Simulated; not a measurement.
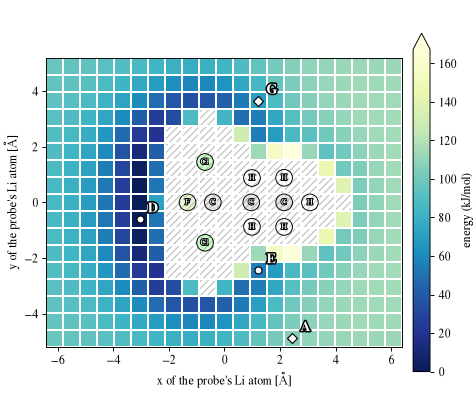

C₃H₅Cl₂F (SMILES CCC(F)(Cl)Cl) with the probe Li+. 
- The probe is moved over the molecule's main plane.
- First axis: x of the probe's Li atom. Second axis: y of the probe's Li atom.
- Nothing is relaxed (molecule and probe rigid).
- The scan uses a 21 × 17 grid. At 69 points there is no value (left out of the scan, as a rule where atoms come close).
- Energies are in kJ/mol, from the lowest grid point.
- The calculation used an electronic-structure code, RHF/def2-SVP.

In the figure: one coloured cell a grid point, labelled circles for the molecule's atoms, projected on the plane, one colour for all values above the top of the scale, hatched blanks where no value was computed, lettered points.

Is E the lowest point of the computed grid?

Answer. No. E lies 55 kJ/mol above the lowest grid point, which is at x of the probe's Li atom = −3.05 Å, y of the probe's Li atom = −0.61 Å [nearest 1 F at 2.13 Å].

Rank the lettered points by energy, lowest first.

Answer. D (0 kJ/mol), E (55 kJ/mol), G (71 kJ/mol), A (106 kJ/mol).

Time and hardware: the run behind this (12 atoms in its input) took 17 min of wall time on one thread of Arm Neoverse V2. Launch command: `dft run input.yaml --threads 1 --pin off --max-ram 2560MiB --backend cpu --events-out ev --progress --plain --runs-dir out`. The host was shared with other jobs. The program was a development build.
